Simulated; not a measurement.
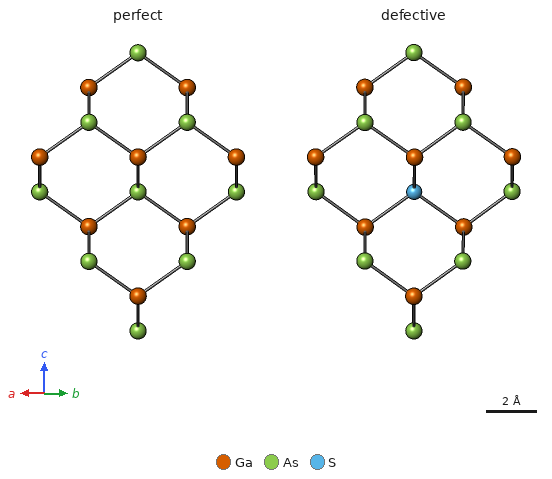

Left: perfect GaAs. Right: the same region with one point defect, after relaxing the atoms in a supercell of 128 sites. A ball-and-stick model of the atoms within 6.0 Å of one point, in a slice 4.2 Å thick across the line of sight, seen along [110].

The calculation used DFT, PBEsol, PAW, plane waves. Set-up: plane-wave cutoff 420 eV; k-point mesh 1 × 1 × 1; mesh shifted by (0.25, 0.25, 0.25); collinear spin. Fermi-Dirac smearing of 0.01 eV. A uniform background neutralises the charged cell. The axes drawn are those of the host's conventional cell.

### Which defect is it?

An arsenic atom is replaced by sulfur.

The charge state of the cell is −1.

### How does the lattice respond?

In the host the As atom has 4 Ga at 2.45 Å; the S atom ends with 4 Ga at 2.45 to 2.47 Å. Of the host's atoms, a gallium atom moves furthest from its site, by 0.03 Å. The cell ends without a net magnetic moment.

Limits of the set-up: the cell is charged, on a uniform background, and energies carry no finite-size correction.

Cost: the PBEsol relaxation behind this (128 atoms in its input) needed 23 s of wall time on one NVIDIA GB200 GPU, with 8 threads of Arm Neoverse V2. The machine was shared, so the time is rough. The program was a development build.
